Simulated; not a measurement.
A series of calculations on CH6ClSi

### Relaxation

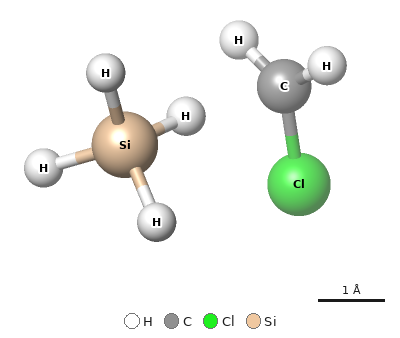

This is the input geometry for a relaxation of CH6ClSi (multiplicity 2) (started from a transition state, displaced along its imaginary mode). The picture is a ball-and-stick view, seen from a free direction.

Theory: UKS PBE0-D4/def2-TZVP.

The input:
```yaml
crystal:
  periodic: [false, false, false]
  atoms:
    - {symbol: H, position_ang: [0.222436, 0.067158, 0.109235]}
    - {symbol: C, position_ang: [-1.379165, -1.315199, 0.104461]}
    - {symbol: Cl, position_ang: [-2.278141, -0.721322, -1.165210]}
    - {symbol: Si, position_ang: [1.161892, 1.013588, -0.004147]}
    - {symbol: H, position_ang: [-1.629216, -0.998618, 1.129886]}
    - {symbol: H, position_ang: [-0.661383, -2.124964, -0.080208]}
    - {symbol: H, position_ang: [1.951966, 0.813415, -1.247136]}
    - {symbol: H, position_ang: [2.064443, 0.900565, 1.171728]}
    - {symbol: H, position_ang: [0.546968, 2.365475, -0.018508]}
basis:
  gaussian: {orbitals: def2-TZVP}
magnetization: {spin_polarized: true, initial_magnetization: 1}
hamiltonian: {xc: pbe0, dispersion: d4}
relax: {f_tol: 0.005, max_steps: 200}
```

Launched with:
```bash
dft run in.yaml --threads 4 --pin off --events-out ev --progress --plain --max-ram 9574MiB
```

**Where does the relaxation end?**

H8 moves most after the best rigid fit: 1.13 Å. Largest moves by element: H 1.13 Å, Cl 0.61 Å, C 0.45 Å, Si 0.28 Å. Among the contacts that change: H1–Si4 1.338 → 1.485 Å, C2–H5 1.102 → 1.078 Å, C2–Cl3 1.665 → 1.686 Å. Among the angles between lasting bonds that change: H5–C2–H6 121.1° → 124.1°. After 23 accepted moves (26 points after the start) the energy has fallen by 42.1 kJ/mol. Largest force component: 2.7 eV/Å at the start, 0.00028 eV/Å at the end. The line search rejected the trial steps at points 8, 19, 24 of the run, counted from 0. The run took 61 s on 4 threads of Arm Neoverse V1, on a shared host.

Final geometry:

```xyz
9

H     0.9452    0.0135    0.9409
C    -1.7414   -1.5608    0.0008
Cl   -1.7589   -0.4107   -1.2318
Si    1.3811    1.1510    0.0919
H    -2.2037   -1.3012    0.9397
H    -1.2178   -2.4861   -0.1797
H     1.6467    0.6714   -1.2872
H     2.6264    1.7322    0.6574
H     0.3223    2.1907    0.0681
```

The end point in the same view:

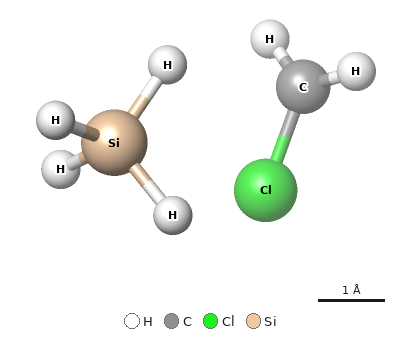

### Relaxation

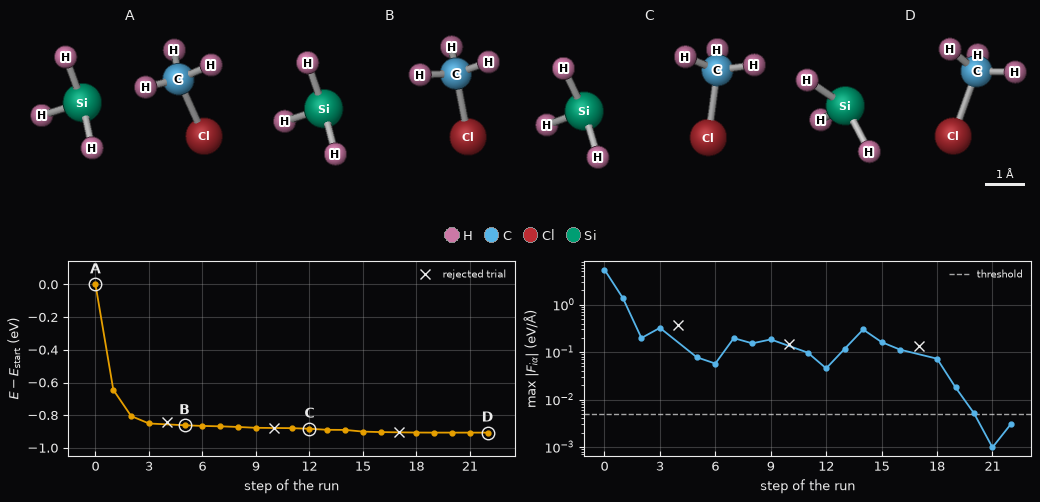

Frames of a relaxation of CH$_{6}$ClSi (multiplicity 2) (started from a transition state, displaced along its imaginary mode), marked on the history of the run. The picture is a ball-and-stick view, seen at a tilt.

All numbers below come from UKS PBE0-D4/def2-TZVP. Settings: force threshold 0.005 eV/Å; at most 200 steps.

> Describe the path.

The largest move after the best rigid fit is that of an H atom, 1.22 Å. Largest moves by element: H 1.22 Å, Cl 0.91 Å, C 0.57 Å, Si 0.54 Å. Some distances before and after: H–Si 1.918 → 3.350 Å, C–H 0.997 → 1.088 Å, C–H 1.118 → 1.087 Å, C–Cl 1.801 → 1.774 Å. Among the angles between lasting bonds that change: H–C–H 115.2° → 110.4°, H–C–H 105.8° → 110.4°, Cl–C–H 104.2° → 108.5°. Over 19 accepted moves (22 points after the start) the energy falls by 0.907 eV. Largest force component: 5.5 eV/Å at the start, 0.003 eV/Å at the end. The line search rejected the trial steps at points 4, 10, 17 of the run, counted from 0. From step 0 to 5: the Si atom moves most (0.57 Å), energy −0.862 eV. From step 5 to 12: the Cl atom moves most (0.60 Å), energy −0.021 eV. From step 12 to 22: an H atom moves most (0.54 Å), energy −0.024 eV.

```
step  E − E(0), eV  largest force component, eV/Å      note
   0        0.0000                         5.4656          
   1       -0.6447                         1.3641          
   2       -0.8053                         0.1978          
   3       -0.8507                         0.3240          
   4       -0.8425                         0.3704  rejected
   5       -0.8616                         0.0776          
   6       -0.8658                         0.0573          
   7       -0.8681                         0.1967          
   8       -0.8720                         0.1528          
   9       -0.8772                         0.1847          
  10       -0.8757                         0.1490  rejected
  11       -0.8793                         0.0975          
  12       -0.8830                         0.0453          
  13       -0.8895                         0.1170          
  14       -0.8900                         0.2991          
  15       -0.9004                         0.1621          
  16       -0.9034                         0.1124          
  17       -0.9030                         0.1348  rejected
  18       -0.9062                         0.0725          
  19       -0.9066                         0.0180          
  20       -0.9066                         0.0051          
  21       -0.9066                         0.0010          
  22       -0.9066                         0.0030
```

### Reaction

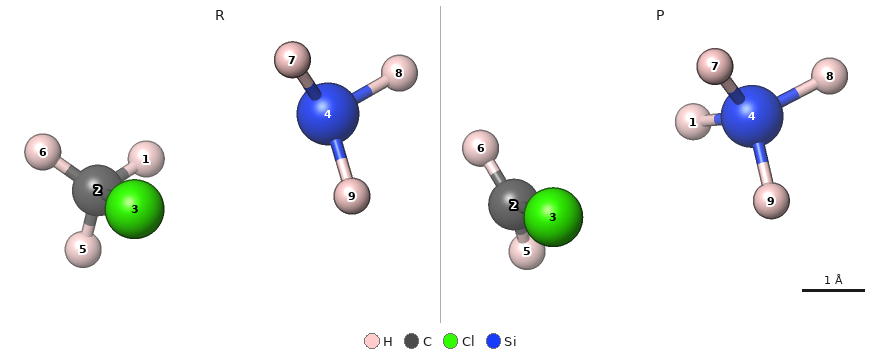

Reactant (R) and product (P) of one elementary step of CH6ClSi (multiplicity 2). A ball-and-stick model, seen from a free direction.

Stationary points at PBE0-D4/def2-TZVP, single-point energies with CCSD(T)/CBS, B3LYP-D4, BHLYP-D4 (def2-TZVPP where no basis is named). The energies are electronic, without zero-point or thermal terms, and both ends are the relaxed geometries reached downhill from the saddle, with any fragments still in contact. CCSD(T)/CBS stands for a frozen-core estimate: MP2 correlation extrapolated from def2-TZVPP and def2-QZVPP, CCSD(T) minus MP2 from the smaller set.

R:
```xyz
9

H    -0.4459   -1.1971    0.8080
C    -1.3366   -1.4151    0.2219
Cl   -1.4534   -0.2164   -1.0807
Si    1.5367    1.3873    0.0253
H    -2.2267   -1.3401    0.8419
H    -1.2664   -2.4046   -0.2235
H     1.8861    0.8886   -1.3287
H     2.7573    1.8039    0.7683
H     0.5487    2.4936   -0.0325
```

P:
```xyz
9

H     0.9389    0.0058    0.9474
C    -1.7488   -1.5524   -0.0163
Cl   -1.7524   -0.3982   -1.2450
Si    1.3859    1.1440    0.1051
H    -2.2163   -1.2937    0.9204
H    -1.2285   -2.4796   -0.1963
H     1.6586    0.6678   -1.2738
H     2.6302    1.7174    0.6810
H     0.3323    2.1889    0.0776
```

What is the transition state like, and how high is the barrier?

Answer. Counted by bonded pieces, R holds CH₃Cl + SiH₃ and P holds CH₂Cl + SiH₄. From R over the saddle to P, a bond forms: H1–Si4 (3.35 → 1.63 → 1.48 Å). A bond breaks: H1–C2 (1.09 → 1.56 → 3.25 Å). The saddle has one imaginary mode, 1074i cm⁻¹. The end R keeps a soft imaginary mode of 21i cm⁻¹, so it isn't quite a minimum. The end P keeps a soft imaginary mode of 26i cm⁻¹, so it isn't quite a minimum. With CCSD(T)/CBS the barrier is 22.3 kcal/mol from R and 11.7 kcal/mol from P, and P lies 10.6 kcal/mol above R. By Pauling bond orders of the changing bonds the saddle lies closer to P, the higher end, as Hammond's postulate suggests.

```
      level  barrier from R (kcal/mol)  barrier from P (kcal/mol)  P less R (kcal/mol)
CCSD(T)/CBS                       22.3                       11.7                 10.6
   B3LYP-D4                       18.7                        8.9                  9.9
   BHLYP-D4                       21.4                       12.6                  8.8
```

Against CCSD(T)/CBS, BHLYP-D4 comes closest on the barrier from R (−0.9 kcal/mol) and B3LYP-D4 misses most (−3.6 kcal/mol).

Saddle geometry:

```xyz
9

H    -0.0141   -0.1170    0.0969
C    -1.1784   -1.1485    0.1147
Cl   -2.2435   -0.7104   -1.1621
Si    1.1568    1.0089   -0.0017
H    -1.5986   -0.9952    1.1024
H    -0.6537   -2.0811   -0.0595
H     1.9339    0.7997   -1.2518
H     2.0609    0.8841    1.1730
H     0.5366    2.3596   -0.0117
```

The saddle point in the same view, with dashed sticks for the bonds that form or break:

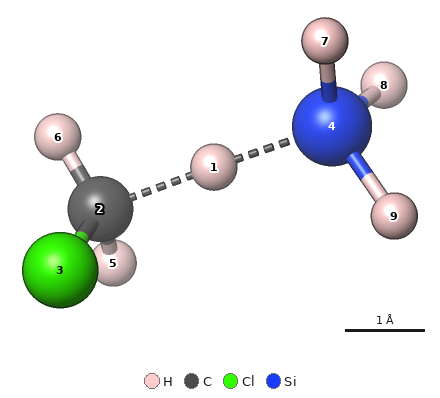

Limits of the set-up: the start holds two separate molecules, 3.3 Å apart at their closest, whose relative position is a soft coordinate.
